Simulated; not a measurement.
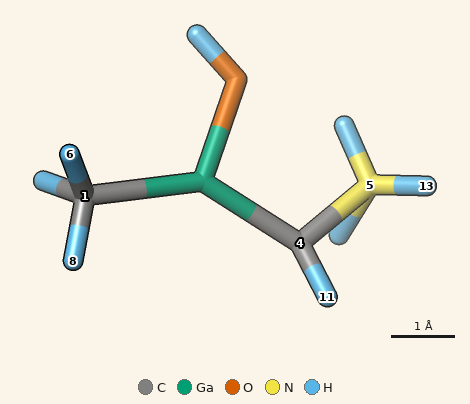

Fig. 1: The starting structure (stick view, seen at a tilt; atoms are numbered from 1 in the order of the input). Sticks mark near contacts. Bond lengths as drawn: C–Ga 1.89 to 1.97 Å, C–H 1.10 to 1.11 Å, C–N 1.59 Å, Ga–O 1.86 Å, H–N 1.03 to 1.16 Å and H–O 0.97 Å.

## Molecular dynamics, with input and output: C$_{2}$H$_{8}$GaNO (part 1 of 5)

The run: molecular dynamics of C$_{2}$H$_{8}$GaNO. Method and program: RKS PBE/def2-SVP.

It belongs to a series of runs on one base structure; here: dynamics from the highest image of the converged band. Figures and captions count atoms from 1; the log counts them from 0 in places.

Input file:
```yaml
crystal:
  periodic: [false, false, false]
  atoms:
    - { symbol: C, position_ang: [-2.203914, 0.2118, -1.151179] }
    - { symbol: Ga, position_ang: [-0.440524, 0.133605, -0.269316] }
    - { symbol: O, position_ang: [1.087909, -0.133759, -1.302376] }
    - { symbol: C, position_ang: [0.345284, -0.043465, 1.441429] }
    - { symbol: "N", position_ang: [1.922743, -0.217054, 1.309076] }
    - { symbol: H, position_ang: [-2.260662, 1.087794, -1.828189] }
    - { symbol: H, position_ang: [-2.380107, -0.700996, -1.755524] }
    - { symbol: H, position_ang: [-3.015826, 0.29777, -0.402821] }
    - { symbol: H, position_ang: [0.97911, -0.164297, -2.266636] }
    - { symbol: H, position_ang: [1.254899, -1.08972, 1.669745] }
    - { symbol: H, position_ang: [0.0885, 0.391325, 2.419037] }
    - { symbol: H, position_ang: [2.138939, -0.236744, 0.291623] }
    - { symbol: H, position_ang: [2.504048, 0.429142, 1.859828] }
basis:
  gaussian: { orbitals: def2-SVP }
hamiltonian:
  xc: pbe
md:
  timestep: 0.5
  n_steps: 145
  ensemble: nve
  temperature: 100.0
  initial_velocities: maxwell_boltzmann
  seed: 7516
```

Run as:
```bash
dft run input.yaml --threads 2 --pin off --max-ram 3072MiB --backend cpu --events-out ev --progress --plain --runs-dir out
```

The program's output:
```
Engine: dft, aarch64-unknown-linux-gnu
Functional definition: PBE
  parameter kappa = 0.804
  parameter beta = 0.06672455060314922
  exchange = pbe_x(kappa = kappa, mu = beta*pi^2/3)
  correlation = pbe_c(beta = beta)
1450 factors; their error is unknown
mean field evaluation 1: about -58070.5146 eV, gradient 1.0e2 eV
mean field evaluation 2: about -58008.3585 eV, gradient 1.9e2 eV
mean field evaluation 4: about -58090.8671 eV, gradient 1.6e1 eV
mean field evaluation 8: about -58091.4253 eV, gradient 2.2e-1 eV
mean field evaluation 16: about -58091.3582 eV, gradient 3.6e-4 eV
mean field -58091.35818274 eV, -2134.8180374787 hartree, gradient 3.8e-5 eV, S^2 0.000000; 0 other end points of the search recorded, 0 dependent functions left out
the calculation of the forces begins
reference -58091.35822404 eV, -2134.8180389966 hartree; 33, 33 occupied and 95, 95 virtual orbitals, 1450 factors
md step     0: t =     0.00 fs  T =   100.0 K  F+E_penalty+E_count = -58091.35818274 eV  E_kin = 0.142186 eV  conserved = -58091.21599674 eV  (32 SCF iters)
these checks for a lower state are left out or cut short: starts, cluster_reference, orbital_swaps, neighbouring_geometries, increment
1450 factors; their error is unknown
mean field -58091.35681350 eV, -2134.8179871603 hartree, gradient 1.1e-5 eV, S^2 0.000000; 0 other end points of the search recorded, 0 dependent functions left out
the calculation of the forces begins
reference -58091.35685482 eV, -2134.8179886787 hartree; 33, 33 occupied and 95, 95 virtual orbitals, 1450 factors
md step     1: t =     0.50 fs  T =    99.1 K  F+E_penalty+E_count = -58091.35681350 eV  E_kin = 0.140838 eV  conserved = -58091.21597571 eV  (34 SCF iters)
[... from here on the SCF iterations and repeated set-up lines of each step are left out, up to the last step ...]
md step     2: t =     1.00 fs  T =    96.3 K  F+E_penalty+E_count = -58091.35283990 eV  E_kin = 0.136917 eV  conserved = -58091.21592318 eV  (34 SCF iters)
md step     3: t =     1.50 fs  T =    92.3 K  F+E_penalty+E_count = -58091.34707331 eV  E_kin = 0.131215 eV  conserved = -58091.21585810 eV  (33 SCF iters)
md step     4: t =     2.00 fs  T =    87.7 K  F+E_penalty+E_count = -58091.34051959 eV  E_kin = 0.124715 eV  conserved = -58091.21580453 eV  (34 SCF iters)
md step     5: t =     2.50 fs  T =    83.1 K  F+E_penalty+E_count = -58091.33400470 eV  E_kin = 0.118223 eV  conserved = -58091.21578195 eV  (34 SCF iters)
md step     6: t =     3.00 fs  T =    78.8 K  F+E_penalty+E_count = -58091.32788703 eV  E_kin = 0.112094 eV  conserved = -58091.21579306 eV  (33 SCF iters)
md step     7: t =     3.50 fs  T =    74.7 K  F+E_penalty+E_count = -58091.32200438 eV  E_kin = 0.106178 eV  conserved = -58091.21582632 eV  (33 SCF iters)
md step     8: t =     4.00 fs  T =    70.3 K  F+E_penalty+E_count = -58091.31586063 eV  E_kin = 0.100001 eV  conserved = -58091.21585951 eV  (34 SCF iters)
md step     9: t =     4.50 fs  T =    65.5 K  F+E_penalty+E_count = -58091.30895771 eV  E_kin = 0.093085 eV  conserved = -58091.21587318 eV  (33 SCF iters)
md step    10: t =     5.00 fs  T =    59.9 K  F+E_penalty+E_count = -58091.30109716 eV  E_kin = 0.085239 eV  conserved = -58091.21585805 eV  (34 SCF iters)
md step    11: t =     5.50 fs  T =    53.9 K  F+E_penalty+E_count = -58091.29252494 eV  E_kin = 0.076707 eV  conserved = -58091.21581773 eV  (34 SCF iters)
md step    12: t =     6.00 fs  T =    47.9 K  F+E_penalty+E_count = -58091.28387821 eV  E_kin = 0.068113 eV  conserved = -58091.21576526 eV  (34 SCF iters)
md step    13: t =     6.50 fs  T =    42.4 K  F+E_penalty+E_count = -58091.27598455 eV  E_kin = 0.060268 eV  conserved = -58091.21571677 eV  (34 SCF iters)
md step    14: t =     7.00 fs  T =    37.9 K  F+E_penalty+E_count = -58091.26961066 eV  E_kin = 0.053925 eV  conserved = -58091.21568563 eV  (34 SCF iters)
md step    15: t =     7.50 fs  T =    34.9 K  F+E_penalty+E_count = -58091.26525466 eV  E_kin = 0.049577 eV  conserved = -58091.21567754 eV  (34 SCF iters)
md step    16: t =     8.00 fs  T =    33.3 K  F+E_penalty+E_count = -58091.26304871 eV  E_kin = 0.047358 eV  conserved = -58091.21569106 eV  (33 SCF iters)
md step    17: t =     8.50 fs  T =    33.1 K  F+E_penalty+E_count = -58091.26278354 eV  E_kin = 0.047065 eV  conserved = -58091.21571824 eV  (33 SCF iters)
md step    18: t =     9.00 fs  T =    34.0 K  F+E_penalty+E_count = -58091.26403304 eV  E_kin = 0.048285 eV  conserved = -58091.21574841 eV  (34 SCF iters)
md step    19: t =     9.50 fs  T =    35.6 K  F+E_penalty+E_count = -58091.26632215 eV  E_kin = 0.050550 eV  conserved = -58091.21577209 eV  (32 SCF iters)
md step    20: t =    10.00 fs  T =    37.6 K  F+E_penalty+E_count = -58091.26927754 eV  E_kin = 0.053494 eV  conserved = -58091.21578355 eV  (34 SCF iters)
md step    21: t =    10.50 fs  T =    40.0 K  F+E_penalty+E_count = -58091.27271970 eV  E_kin = 0.056938 eV  conserved = -58091.21578121 eV  (33 SCF iters)
md step    22: t =    11.00 fs  T =    42.8 K  F+E_penalty+E_count = -58091.27668989 eV  E_kin = 0.060924 eV  conserved = -58091.21576630 eV  (34 SCF iters)
md step    23: t =    11.50 fs  T =    46.2 K  F+E_penalty+E_count = -58091.28143180 eV  E_kin = 0.065690 eV  conserved = -58091.21574148 eV  (34 SCF iters)
md step    24: t =    12.00 fs  T =    50.4 K  F+E_penalty+E_count = -58091.28734937 eV  E_kin = 0.071639 eV  conserved = -58091.21571025 eV  (34 SCF iters)
md step    25: t =    12.50 fs  T =    55.8 K  F+E_penalty+E_count = -58091.29494758 eV  E_kin = 0.079270 eV  conserved = -58091.21567772 eV  (33 SCF iters)
md step    26: t =    13.00 fs  T =    62.7 K  F+E_penalty+E_count = -58091.30475352 eV  E_kin = 0.089104 eV  conserved = -58091.21564994 eV  (34 SCF iters)
md step    27: t =    13.50 fs  T =    71.5 K  F+E_penalty+E_count = -58091.31723208 eV  E_kin = 0.101602 eV  conserved = -58091.21563034 eV  (34 SCF iters)
md step    28: t =    14.00 fs  T =    82.4 K  F+E_penalty+E_count = -58091.33273644 eV  E_kin = 0.117118 eV  conserved = -58091.21561821 eV  (34 SCF iters)
md step    29: t =    14.50 fs  T =    95.6 K  F+E_penalty+E_count = -58091.35152397 eV  E_kin = 0.135916 eV  conserved = -58091.21560808 eV  (34 SCF iters)
md step    30: t =    15.00 fs  T =   111.3 K  F+E_penalty+E_count = -58091.37383843 eV  E_kin = 0.158245 eV  conserved = -58091.21559346 eV  (33 SCF iters)
md step    31: t =    15.50 fs  T =   129.7 K  F+E_penalty+E_count = -58091.40001361 eV  E_kin = 0.184444 eV  conserved = -58091.21557001 eV  (34 SCF iters)
md step    32: t =    16.00 fs  T =   151.2 K  F+E_penalty+E_count = -58091.43054494 eV  E_kin = 0.215007 eV  conserved = -58091.21553782 eV  (32 SCF iters)
md step    33: t =    16.50 fs  T =   176.2 K  F+E_penalty+E_count = -58091.46609295 eV  E_kin = 0.250591 eV  conserved = -58091.21550210 eV  (32 SCF iters)
md step    34: t =    17.00 fs  T =   205.3 K  F+E_penalty+E_count = -58091.50741078 eV  E_kin = 0.291938 eV  conserved = -58091.21547317 eV  (33 SCF iters)
md step    35: t =    17.50 fs  T =   238.9 K  F+E_penalty+E_count = -58091.55519903 eV  E_kin = 0.339737 eV  conserved = -58091.21546237 eV  (32 SCF iters)
md step    36: t =    18.00 fs  T =   277.4 K  F+E_penalty+E_count = -58091.60990791 eV  E_kin = 0.394420 eV  conserved = -58091.21548756 eV  (31 SCF iters)
md step    37: t =    18.50 fs  T =   320.6 K  F+E_penalty+E_count = -58091.67147431 eV  E_kin = 0.455906 eV  conserved = -58091.21556781 eV  (31 SCF iters)
md step    38: t =    19.00 fs  T =   368.1 K  F+E_penalty+E_count = -58091.73903775 eV  E_kin = 0.523319 eV  conserved = -58091.21571921 eV  (31 SCF iters)
md step    39: t =    19.50 fs  T =   418.3 K  F+E_penalty+E_count = -58091.81070814 eV  E_kin = 0.594761 eV  conserved = -58091.21594739 eV  (31 SCF iters)
md step    40: t =    20.00 fs  T =   469.3 K  F+E_penalty+E_count = -58091.88350279 eV  E_kin = 0.667262 eV  conserved = -58091.21624039 eV  (32 SCF iters)
md step    41: t =    20.50 fs  T =   518.3 K  F+E_penalty+E_count = -58091.95355370 eV  E_kin = 0.736987 eV  conserved = -58091.21656625 eV  (32 SCF iters)
md step    42: t =    21.00 fs  T =   562.5 K  F+E_penalty+E_count = -58092.01660554 eV  E_kin = 0.799727 eV  conserved = -58091.21687867 eV  (31 SCF iters)
md step    43: t =    21.50 fs  T =   598.9 K  F+E_penalty+E_count = -58092.06870253 eV  E_kin = 0.851571 eV  conserved = -58091.21713106 eV  (32 SCF iters)
md step    44: t =    22.00 fs  T =   625.6 K  F+E_penalty+E_count = -58092.10685194 eV  E_kin = 0.889560 eV  conserved = -58091.21729229 eV  (31 SCF iters)
md step    45: t =    22.50 fs  T =   641.5 K  F+E_penalty+E_count = -58092.12944233 eV  E_kin = 0.912088 eV  conserved = -58091.21735418 eV  (31 SCF iters)
md step    46: t =    23.00 fs  T =   646.3 K  F+E_penalty+E_count = -58092.13631457 eV  E_kin = 0.918986 eV  conserved = -58091.21732829 eV  (32 SCF iters)
md step    47: t =    23.50 fs  T =   640.9 K  F+E_penalty+E_count = -58092.12853474 eV  E_kin = 0.911297 eV  conserved = -58091.21723775 eV  (31 SCF iters)
md step    48: t =    24.00 fs  T =   626.6 K  F+E_penalty+E_count = -58092.10799793 eV  E_kin = 0.890887 eV  conserved = -58091.21711081 eV  (32 SCF iters)
md step    49: t =    24.50 fs  T =   604.9 K  F+E_penalty+E_count = -58092.07700413 eV  E_kin = 0.860037 eV  conserved = -58091.21696698 eV  (31 SCF iters)
md step    50: t =    25.00 fs  T =   577.5 K  F+E_penalty+E_count = -58092.03796872 eV  E_kin = 0.821153 eV  conserved = -58091.21681558 eV  (32 SCF iters)
md step    51: t =    25.50 fs  T =   546.2 K  F+E_penalty+E_count = -58091.99331339 eV  E_kin = 0.776657 eV  conserved = -58091.21665668 eV  (32 SCF iters)
md step    52: t =    26.00 fs  T =   512.7 K  F+E_penalty+E_count = -58091.94548981 eV  E_kin = 0.729000 eV  conserved = -58091.21648953 eV  (31 SCF iters)
md step    53: t =    26.50 fs  T =   478.7 K  F+E_penalty+E_count = -58091.89702277 eV  E_kin = 0.680705 eV  conserved = -58091.21631821 eV  (32 SCF iters)
md step    54: t =    27.00 fs  T =   446.1 K  F+E_penalty+E_count = -58091.85047600 eV  E_kin = 0.634322 eV  conserved = -58091.21615387 eV  (31 SCF iters)
md step    55: t =    27.50 fs  T =   416.5 K  F+E_penalty+E_count = -58091.80828649 eV  E_kin = 0.592270 eV  conserved = -58091.21601622 eV  (31 SCF iters)
md step    56: t =    28.00 fs  T =   391.4 K  F+E_penalty+E_count = -58091.77246619 eV  E_kin = 0.556538 eV  conserved = -58091.21592831 eV  (32 SCF iters)
md step    57: t =    28.50 fs  T =   371.6 K  F+E_penalty+E_count = -58091.74424656 eV  E_kin = 0.528337 eV  conserved = -58091.21590960 eV  (32 SCF iters)
md step    58: t =    29.00 fs  T =   357.1 K  F+E_penalty+E_count = -58091.72378132 eV  E_kin = 0.507811 eV  conserved = -58091.21597016 eV  (32 SCF iters)
md step    59: t =    29.50 fs  T =   347.4 K  F+E_penalty+E_count = -58091.71001465 eV  E_kin = 0.493912 eV  conserved = -58091.21610310 eV  (32 SCF iters)
md step    60: t =    30.00 fs  T =   340.8 K  F+E_penalty+E_count = -58091.70080644 eV  E_kin = 0.484521 eV  conserved = -58091.21628508 eV  (31 SCF iters)
md step    61: t =    30.50 fs  T =   335.4 K  F+E_penalty+E_count = -58091.69334851 eV  E_kin = 0.476879 eV  conserved = -58091.21646984 eV  (31 SCF iters)
md step    62: t =    31.00 fs  T =   329.4 K  F+E_penalty+E_count = -58091.68490519 eV  E_kin = 0.468312 eV  conserved = -58091.21659366 eV  (31 SCF iters)
md step    63: t =    31.50 fs  T =   321.6 K  F+E_penalty+E_count = -58091.67380259 eV  E_kin = 0.457213 eV  conserved = -58091.21658958 eV  (32 SCF iters)
md step    64: t =    32.00 fs  T =   312.3 K  F+E_penalty+E_count = -58091.66040793 eV  E_kin = 0.443986 eV  conserved = -58091.21642186 eV  (32 SCF iters)
md step    65: t =    32.50 fs  T =   303.4 K  F+E_penalty+E_count = -58091.64756067 eV  E_kin = 0.431428 eV  conserved = -58091.21613224 eV  (32 SCF iters)
md step    66: t =    33.00 fs  T =   298.2 K  F+E_penalty+E_count = -58091.63982393 eV  E_kin = 0.423971 eV  conserved = -58091.21585313 eV  (33 SCF iters)
md step    67: t =    33.50 fs  T =   299.4 K  F+E_penalty+E_count = -58091.64143022 eV  E_kin = 0.425679 eV  conserved = -58091.21575098 eV  (33 SCF iters)
md step    68: t =    34.00 fs  T =   308.0 K  F+E_penalty+E_count = -58091.65382759 eV  E_kin = 0.437913 eV  conserved = -58091.21591410 eV  (33 SCF iters)
md step    69: t =    34.50 fs  T =   322.2 K  F+E_penalty+E_count = -58091.67444402 eV  E_kin = 0.458164 eV  conserved = -58091.21627990 eV  (33 SCF iters)
md step    70: t =    35.00 fs  T =   338.3 K  F+E_penalty+E_count = -58091.69766991 eV  E_kin = 0.480994 eV  conserved = -58091.21667628 eV  (32 SCF iters)
md step    71: t =    35.50 fs  T =   352.0 K  F+E_penalty+E_count = -58091.71745166 eV  E_kin = 0.500517 eV  conserved = -58091.21693464 eV  (32 SCF iters)
md step    72: t =    36.00 fs  T =   360.7 K  F+E_penalty+E_count = -58091.72985513 eV  E_kin = 0.512881 eV  conserved = -58091.21697456 eV  (32 SCF iters)
md step    73: t =    36.50 fs  T =   364.0 K  F+E_penalty+E_count = -58091.73433123 eV  E_kin = 0.517517 eV  conserved = -58091.21681394 eV  (32 SCF iters)
md step    74: t =    37.00 fs  T =   363.6 K  F+E_penalty+E_count = -58091.73348934 eV  E_kin = 0.516959 eV  conserved = -58091.21653030 eV  (32 SCF iters)
md step    75: t =    37.50 fs  T =   362.7 K  F+E_penalty+E_count = -58091.73191994 eV  E_kin = 0.515703 eV  conserved = -58091.21621705 eV  (32 SCF iters)
md step    76: t =    38.00 fs  T =   364.9 K  F+E_penalty+E_count = -58091.73472590 eV  E_kin = 0.518770 eV  conserved = -58091.21595547 eV  (32 SCF iters)
md step    77: t =    38.50 fs  T =   373.1 K  F+E_penalty+E_count = -58091.74622889 eV  E_kin = 0.530432 eV  conserved = -58091.21579702 eV  (32 SCF iters)
md step    78: t =    39.00 fs  T =   389.2 K  F+E_penalty+E_count = -58091.76912855 eV  E_kin = 0.553370 eV  conserved = -58091.21575882 eV  (32 SCF iters)
md step    79: t =    39.50 fs  T =   413.8 K  F+E_penalty+E_count = -58091.80421105 eV  E_kin = 0.588382 eV  conserved = -58091.21582899 eV  (31 SCF iters)
md step    80: t =    40.00 fs  T =   446.3 K  F+E_penalty+E_count = -58091.85051615 eV  E_kin = 0.634532 eV  conserved = -58091.21598376 eV  (32 SCF iters)
md step    81: t =    40.50 fs  T =   484.9 K  F+E_penalty+E_count = -58091.90569524 eV  E_kin = 0.689488 eV  conserved = -58091.21620760 eV  (32 SCF iters)
md step    82: t =    41.00 fs  T =   527.3 K  F+E_penalty+E_count = -58091.96625869 eV  E_kin = 0.749755 eV  conserved = -58091.21650348 eV  (32 SCF iters)
md step    83: t =    41.50 fs  T =   570.2 K  F+E_penalty+E_count = -58092.02758416 eV  E_kin = 0.810706 eV  conserved = -58091.21687794 eV  (32 SCF iters)
md step    84: t =    42.00 fs  T =   609.5 K  F+E_penalty+E_count = -58092.08390010 eV  E_kin = 0.866594 eV  conserved = -58091.21730594 eV  (32 SCF iters)
md step    85: t =    42.50 fs  T =   640.8 K  F+E_penalty+E_count = -58092.12875357 eV  E_kin = 0.911058 eV  conserved = -58091.21769551 eV  (31 SCF iters)
md step    86: t =    43.00 fs  T =   660.1 K  F+E_penalty+E_count = -58092.15645347 eV  E_kin = 0.938564 eV  conserved = -58091.21788928 eV  (31 SCF iters)
md step    87: t =    43.50 fs  T =   665.8 K  F+E_penalty+E_count = -58092.16439291 eV  E_kin = 0.946649 eV  conserved = -58091.21774349 eV  (31 SCF iters)
md step    88: t =    44.00 fs  T =   659.5 K  F+E_penalty+E_count = -58092.15504698 eV  E_kin = 0.937779 eV  conserved = -58091.21726834 eV  (32 SCF iters)
md step    89: t =    44.50 fs  T =   646.3 K  F+E_penalty+E_count = -58092.13563811 eV  E_kin = 0.918923 eV  conserved = -58091.21671480 eV  (31 SCF iters)
md step    90: t =    45.00 fs  T =   631.5 K  F+E_penalty+E_count = -58092.11436376 eV  E_kin = 0.897912 eV  conserved = -58091.21645126 eV  (32 SCF iters)
md step    91: t =    45.50 fs  T =   617.8 K  F+E_penalty+E_count = -58092.09507387 eV  E_kin = 0.878413 eV  conserved = -58091.21666083 eV  (32 SCF iters)
md step    92: t =    46.00 fs  T =   603.1 K  F+E_penalty+E_count = -58092.07464876 eV  E_kin = 0.857481 eV  conserved = -58091.21716820 eV  (32 SCF iters)
md step    93: t =    46.50 fs  T =   582.2 K  F+E_penalty+E_count = -58092.04547948 eV  E_kin = 0.827875 eV  conserved = -58091.21760399 eV  (31 SCF iters)
md step    94: t =    47.00 fs  T =   550.8 K  F+E_penalty+E_count = -58092.00083253 eV  E_kin = 0.783130 eV  conserved = -58091.21770276 eV  (32 SCF iters)
md step    95: t =    47.50 fs  T =   507.4 K  F+E_penalty+E_count = -58091.93888833 eV  E_kin = 0.721453 eV  conserved = -58091.21743502 eV  (31 SCF iters)
md step    96: t =    48.00 fs  T =   454.7 K  F+E_penalty+E_count = -58091.86340835 eV  E_kin = 0.646475 eV  conserved = -58091.21693287 eV  (31 SCF iters)
md step    97: t =    48.50 fs  T =   397.7 K  F+E_penalty+E_count = -58091.78190202 eV  E_kin = 0.565536 eV  conserved = -58091.21636574 eV  (32 SCF iters)
md step    98: t =    49.00 fs  T =   342.7 K  F+E_penalty+E_count = -58091.70309613 eV  E_kin = 0.487236 eV  conserved = -58091.21586044 eV  (32 SCF iters)
md step    99: t =    49.50 fs  T =   295.0 K  F+E_penalty+E_count = -58091.63491181 eV  E_kin = 0.419424 eV  conserved = -58091.21548796 eV  (30 SCF iters)
md step   100: t =    50.00 fs  T =   258.8 K  F+E_penalty+E_count = -58091.58326835 eV  E_kin = 0.367993 eV  conserved = -58091.21527575 eV  (33 SCF iters)
```

The PBE/def2-SVP dynamics run behind this (13 atoms in its input) took 11 min (wall time) on 2 threads of Arm Neoverse N1, with a peak memory of 0.17 GiB. The host was shared, and the program was a development build.
